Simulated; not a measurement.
System: the neptunium ion Np⁸⁹⁺, configuration [He] 2s2. Level of theory: scalar-relativistic Kohn-Sham, SCAN, spin-polarised, spherical densities, finite nucleus. Computed with the in-house radial solver.

```
Z 93
configuration [He] 2s2 2p0 3s0
relativity scalar-relativistic
functional scan,scan
spin polarised
nucleus finite rms 5.7436 fm
c 137.035999084
```

Wanted: the radial probability densities P² of 1s and 2s.

1s: outer maximum at 0.00796 bohr, ⟨r⟩ = 0.0134 bohr, 0 nodes, eigenvalue −131.7 keV; 2s: outer maximum at 0.0465 bohr, ⟨r⟩ = 0.0545 bohr, 1 node, eigenvalue −33.21 keV.

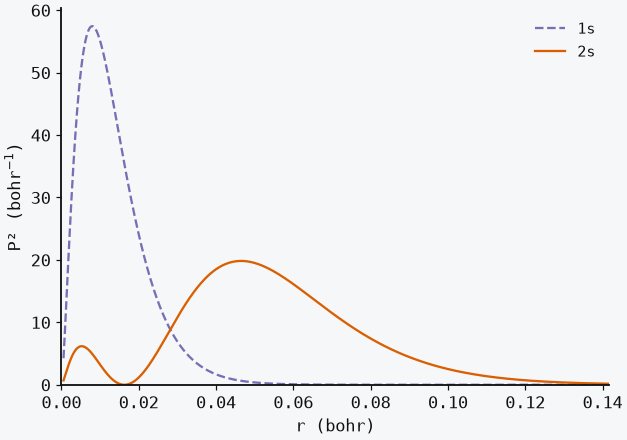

The run behind this took 0.07 s on one thread (processor not recorded).
